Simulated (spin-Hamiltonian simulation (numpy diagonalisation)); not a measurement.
# Tetrahedral Co²⁺: resonance fields against angle

Each point is a computed resonance of high-spin Co²⁺ in a tetrahedral site at 94 GHz for one direction of the field in the zx plane; larger points absorb more strongly. Spin S = 3/2; g = 2.3487, 2.3554 and 2.3254 along x, y and z; D = −15600 MHz. Nuclei are left out.

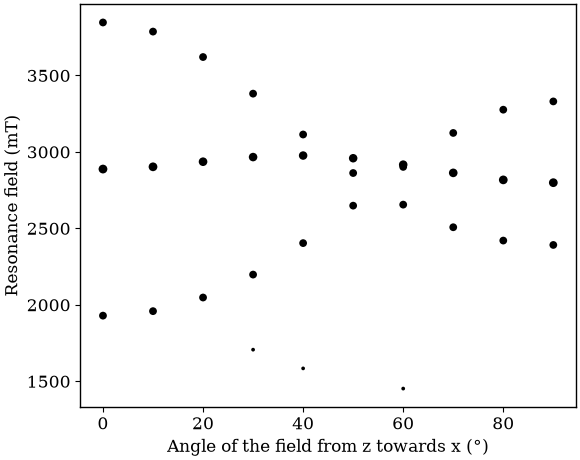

A spin of 3/2 has three allowed transitions in a strong field; where the zero-field splitting mixes the levels, further weak ones appear. With the field along z the lines run from 1929.5 to 3846.7 mT.
